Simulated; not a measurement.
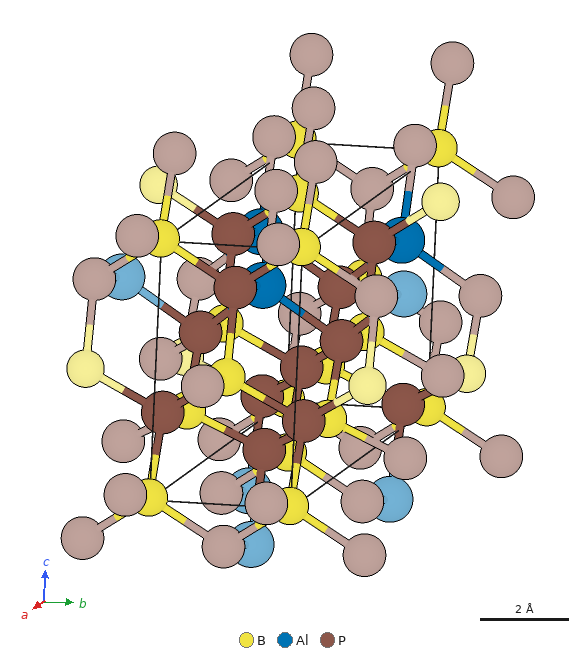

An orthographic ball-and-stick view of the structure, slightly off an axis. Thin lines show the conventional unit cell, with boundary atoms drawn in all their periodic places. Atoms of adjacent cells appear where they bond to atoms in the box, in fainter colours.

AlB3P4, space group Cm (No. 8), a = 11.236 Å, b = 3.349 Å, c = 5.926 Å, α = 90.00°, β = 99.44°, γ = 90.00°. The initial geometry was a structure type filled with these elements by a generator (whether the compound takes this form wasn't checked). Earlier steps of the study, as a rule a relaxation of our own, may have changed the cell and positions, so they can lie some per cent off the listed ones. An electronic-structure calculation with the program was run on it.

This one geometry was computed with an electronic-structure code (DFT, plane waves, PAW) at four levels of theory: PBE0, r2SCAN, PBE and HSE06. It was relaxed beforehand with r2SCAN.

Which level gives the highest pressure at this volume, and what does that say about its equilibrium volume?

Highest: PBE (1.1 GPa), which points to the largest equilibrium volume. Lowest, with the smallest volume: PBE0 (-1.1 GPa) and HSE06 (-0.9 GPa). Levels within 0.5 GPa of each other can't be told apart.

How does the band gap change with the level of theory?

PBE: a gap of 0.53 eV, indirect; r2SCAN: a gap of 0.72 eV, indirect; HSE06: a gap of 1.21 eV, indirect; PBE0: a gap of 1.90 eV, indirect.

Collect the results in a table.

| level | cutoff (eV) | k-mesh of the run's cell | gap (eV) | pressure (GPa) |
| --- | --- | --- | --- | --- |
| PBE0 | 420 | 4×4×4 | 1.90 | -1.1 |
| r2SCAN | 500 | 8×8×4 | 0.72 | 0.0 |
| PBE | 420 | 8×8×4 | 0.53 | 1.1 |
| HSE06 | 420 | 4×4×4 | 1.21 | -0.9 |

Gaps are taken on the k-mesh, the band path or extra points of each run.

Wall time of the runs with 8 atoms in the input: PBE band structure, 9.1 s; r2SCAN single point, 13 s; PBE0 single point, 1.7 min; HSE06 single point, 1.7 min. They ran on 4 threads of Arm Neoverse V2. Launch command: `dft run input.yaml --threads 4 --pin off --max-ram 6451MiB --backend cpu --events-out ev --progress --plain --runs-dir out`. The times give a sense of scale, and aren't a controlled comparison. The hosts were shared, so the times are rough. The program was a development build.
